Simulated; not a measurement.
# Cd$_{2}$S: single-point calculation

Cd$_{2}$S (P4/mmm, 3 atoms in the cell), computed with DFT, PBE, plane waves, PAW, no spin polarisation.

The structure was made by a generator, so it may or may not be a known phase. Figures and captions count atoms from 1; the log counts them from 0 in places.

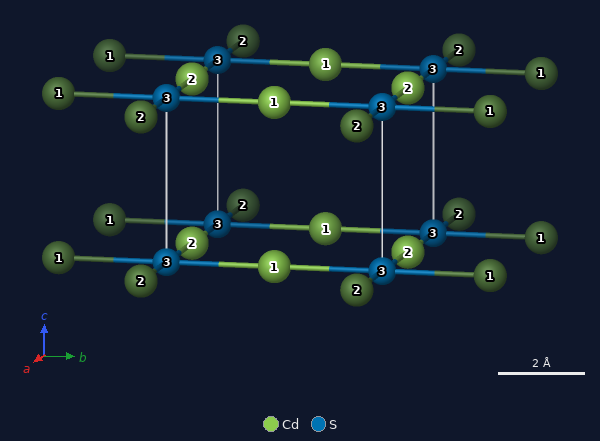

**Figure 1.** The structure as given in the input (ball-and-stick view of the cell of the calculation, seen slightly off an axis; neighbours outside the cell are drawn fainter; atoms are numbered from 1 in the order of the input).

**Results in brief**

| quantity | value |
| --- | --- |
| outcome | converged |
| space group (tolerance 0.01 Å) | P4/mmm (123) |
| electrons treated | 46 |
| free energy | −17410.3008 eV |
| Fermi energy | 5.783 eV |
| gap on the k-point mesh | none (metallic) |
| pressure | 0.16 GPa |
| largest force (length of the vector) | under 0.001 eV/Å |
| hardware | 1 thread of Intel Xeon @ 2.50GHz (Skylake/Cascade Lake), 32 GiB of memory available, shared host |
| wall time | 13 s |
| peak memory | 0.59 GiB |

**Notes**

Settings chosen away from the usual ones: basis.ecutrho_ratio set to 9; kpoints.mp_grid.shift set to [0.5, 0.5, 0.5].

**Input file**
```yaml
crystal:
  lattice:
    - [5.2050600711, 0.0, 0.0]
    - [0.0, 5.2050600711, 0.0]
    - [0.0, 0.0, 3.9139972623]
  atoms:
    - { symbol: Cd, position: [0.0, 0.5, 0.0] }
    - { symbol: Cd, position: [0.5, 0.0, 0.0] }
    - { symbol: S, position: [0.0, 0.0, 0.0] }
basis:
  ecutwfc: 420
  ecutrho_ratio: 9
kpoints:
  mp_grid: { grid: [10, 10, 12], shift: [0.5, 0.5, 0.5] }
hamiltonian:
  xc: pbe
scf:
  occupations: { method: gaussian, width: 0.1 }
output:
  forces: true
  eigenvalues: true
  stress: true
```

Run as:
```bash
dft run input.yaml --threads 1 --pin off --max-ram 2560MiB --backend cpu --events-out ev --progress --plain --runs-dir out
```

**Output**
```
Engine: dft, x86_64-unknown-linux-gnu
Pseudopotentials: kind: paw
Pseudopotential: Cd, paw, valence charge 20, recommended cutoff 420 eV (normal), Cd.paw
Pseudopotential: S, paw, valence charge 6, recommended cutoff 420 eV (normal), S.paw
Functional definition: PBE
  parameter kappa = 0.804
  parameter beta = 0.06672455060314922
  exchange = pbe_x(kappa = kappa, mu = beta*pi^2/3)
  correlation = pbe_c(beta = beta)
Crystal: 3 atoms, lattice volume = 106.041 Å³
Basis set: ecut = 420 eV, 2077 PW (Γ), exchange–correlation on 108×108×80 points (8 copies of the dense FFT grid, shifted against one another)
Bands: 28, of which v1, the nominal top of the filled ones, is band 23 counted from 1 (22 counted from 0)
Symmetry: 16 space group operations
Space group: P4/mmm (ITA 123), of the structure as read, at distance tolerance 4.7e-5 Å
k-points: 90 of 1200
Non-local potential: Cd, projectors of the file, l = 0: 3, l = 1: 2, l = 2: 2, l = 3: 1
Non-local potential: S, projectors of the file, l = 0: 2, l = 1: 2, l = 2: 2
PAW form: soft (Blöchl's): semilocal exchange-correlation on the pseudo side does not see the compensation charge
PAW one-centre angular grid: Cd, 590 points (default); XC on 64 Gauss nodes
PAW one-centre angular grid: S, 110 points (default); XC on 64 Gauss nodes
Initial density: superposition of atomic densities (neutral atoms: chi_scale 0, normalization atom), corrected by the library's trained network
Initial wavefunctions: pseudopotential atomic-orbital guess
Functional: x = pbe(κ = 0.804, μ = 0.2195149727645171), c = pbe(β = 0.06672455060314922)
SCF iter   1: F=—  HF=-17410.306291 eV  |F-HF|=—  |Δ(HF+E_count)|=         —  Δρ=2.69e-3  dr2=2.54e-2  ethr=1.77e-3  ⟨swp⟩=5.7  Hψ=10109  notcnv=0
preconditioner: auto → LDOS  [metal: Δε(μ)=0.043 eV  Ē_g=10.521 eV  σ=0.100 eV  W_gap=0.24  n_scr=26 (ndim 8)  ℏωp=19.8 eV  f_vac=0.213  D(μ)=1.30/eV (n_scr^D=4)  β→1.0]
SCF iter   2: F=—  HF=-17410.300967 eV  |F-HF|=—  |Δ(HF+E_count)|=   5.32e-3  Δρ=1.43e-3  dr2=1.83e-3  ethr=5.53e-5  ⟨swp⟩=2.0  Hψ=4632  notcnv=0  defer=3
SCF iter   3: F=—  HF=-17410.300870 eV  |F-HF|=—  |Δ(HF+E_count)|=   9.73e-5  Δρ=6.95e-4  dr2=4.53e-4  ethr=3.99e-6  ⟨swp⟩=2.1  Hψ=4105  notcnv=0  defer=3
SCF iter   4: F=—  HF=-17410.300795 eV  |F-HF|=—  |Δ(HF+E_count)|=   7.52e-5  Δρ=3.01e-4  dr2=9.31e-5  ethr=9.85e-7  ⟨swp⟩=2.0  Hψ=4348  notcnv=0  defer=3
SCF iter   5: F=—  HF=-17410.300785 eV  |F-HF|=—  |Δ(HF+E_count)|=   1.00e-5  Δρ=8.10e-5  dr2=1.00e-5  ethr=2.02e-7  ⟨swp⟩=2.6  Hψ=4399  notcnv=0  defer=3
SCF iter   6: F=—  HF=-17410.300784 eV  |F-HF|=—  |Δ(HF+E_count)|=   5.40e-7  Δρ=1.97e-5  dr2=6.82e-7  ethr=2.18e-8  ⟨swp⟩=2.0  Hψ=3611  notcnv=0  defer=3
SCF iter   7: F=-17410.300784 eV  HF=-17410.300784 eV  |F-HF|=1.94e-9  |Δ(HF+E_count)|=   6.96e-8  Δρ=2.06e-6  dr2=9.37e-9  ethr=2.17e-10  ⟨swp⟩=7.9  Hψ=10767  notcnv=0
SCF 1 converged in 7 iterations: F = -17410.300784 eV  dr2 = 9.37e-9
  greatest PAW one-centre occupation: 1.000 electrons in one spin orbital (limit 2), on the Cd atom at site 1 (counted from 0), in its partial waves of l = 0
```

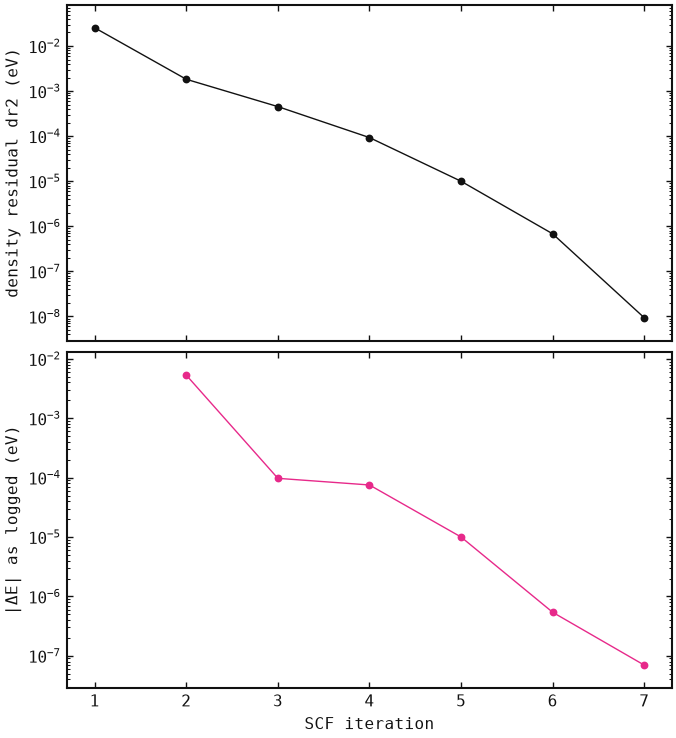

**Figure 2.** Convergence of the self-consistent field: density residual dr2 and size of the energy change against the SCF iteration. The residual falls at every step.

```
SCF converged after 7 iterations
Free energy (F): -17410.300784 eV
Harris-Foulkes:  -17410.300784 eV  (|F-HF|=1.94e-9)
Internal energy: -17410.294054 eV  (E = F + TS)
E sigma→0 (E₀):  -17410.297419 eV
Entropy (-TS):   -0.006730 eV (-2.243 meV/atom)
Fermi energy:    5.782787 eV
--- Per-component energies (eV) ---
  E_band       = -1137.830980
  E_kinetic    = 1114.355294
  E_local      = -8603.426931  (includes V_loc(G=0)·N_el)
  E_nonlocal   = 94.394344
  E_hartree    = 3934.904604
  E_xc         = -448.212128
  E_vxc        = -527.261082  (∫ρ·V_xc dr)
  E_paw        = -8766.564913  (= ΣΔE_a)
  E_vpaw       = -1085.695136  (= ΣTr[D̂ρ^β])
  E_aug_tail   = 0.000001  (compensation charges beyond the density's cutoff)
  E_ewald      = -4735.744325
  E_smearing   = -0.006730  (= −TS)
  E_closure    = 0.000000  (closes the sum)
  Σ components = -17410.300784   (vs F -17410.300784, Δ=0.00e0)
--- Forces (eV/Å), atoms counted from 1 ---
  atom   1  Cd     0.00000000     0.00000000     0.00000000
  atom   2  Cd    -0.00000000    -0.00000000    -0.00000000
  atom   3  S      0.00000000     0.00000000     0.00000000
  max |Σ_I F_I| component: 1.09e-28 eV/Å
--- Stress (GPa, compression-positive) ---
        0.221061      -0.000000      -0.000000
       -0.000000       0.221061       0.000000
       -0.000000       0.000000       0.031317
  P = ⅓ Tr σ = 0.1578 GPa (1.578 kbar)
--- Band table (eV; the first three rows and the last of 90) ---
  k-point 0: bands = ["-97.0708", "-97.0707", "-58.1538", "-58.1537", "-58.1467", "-58.1465", "-58.0915", "-58.0915", "-7.6628", "-3.1837", "-3.0963", "-3.0209", "-2.9464", "-2.9432", "-2.9244", "-2.8576", "-2.8539", "-2.7270", "-2.5406", "1.5316", "1.6280", "2.9144", "4.1169", "4.5770", "9.0687", "9.3453", "11.3980", "12.2005"]
  k-point 1: bands = ["-97.0708", "-97.0707", "-58.1538", "-58.1537", "-58.1468", "-58.1466", "-58.0915", "-58.0915", "-7.6431", "-3.1821", "-3.0822", "-3.0086", "-2.9565", "-2.9532", "-2.9143", "-2.8644", "-2.8604", "-2.7266", "-2.5192", "1.5752", "1.6664", "2.9411", "3.9494", "4.6879", "9.1754", "9.4486", "10.5191", "12.4573"]
  k-point 2: bands = ["-97.0708", "-97.0707", "-58.1537", "-58.1537", "-58.1469", "-58.1467", "-58.0915", "-58.0915", "-7.6084", "-3.1793", "-3.0592", "-2.9928", "-2.9738", "-2.9701", "-2.8913", "-2.8760", "-2.8717", "-2.7260", "-2.4793", "1.6524", "1.7339", "2.9104", "3.7882", "4.9078", "9.3447", "9.5219", "9.6458", "11.4779"]
  k-point 89: bands = ["-97.0708", "-97.0708", "-58.1546", "-58.1528", "-58.1472", "-58.1472", "-58.0925", "-58.0905", "-6.9736", "-3.4562", "-3.4422", "-3.1098", "-3.0410", "-3.0006", "-2.9959", "-2.9062", "-2.8719", "-2.7914", "-2.7861", "1.5923", "1.6111", "3.2127", "6.2188", "6.7535", "6.7786", "8.7065", "8.8014", "10.1053"]
```

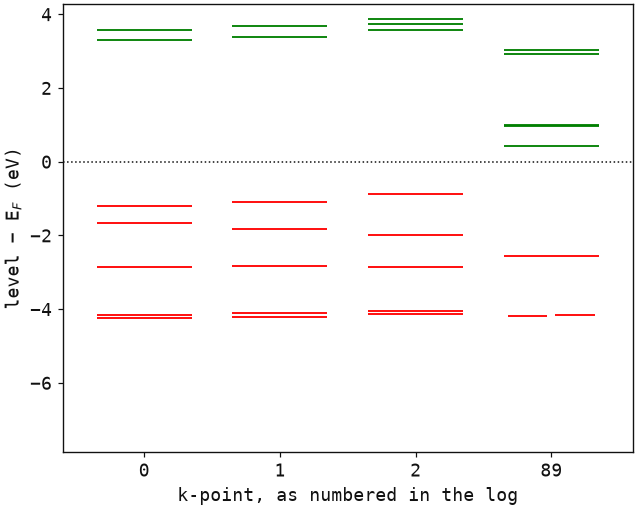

**Figure 3.** Kohn–Sham levels near the Fermi level (dotted) at the few k-points that the log prints; levels within 0.02 eV of each other stand side by side. The system is metallic on the full mesh.
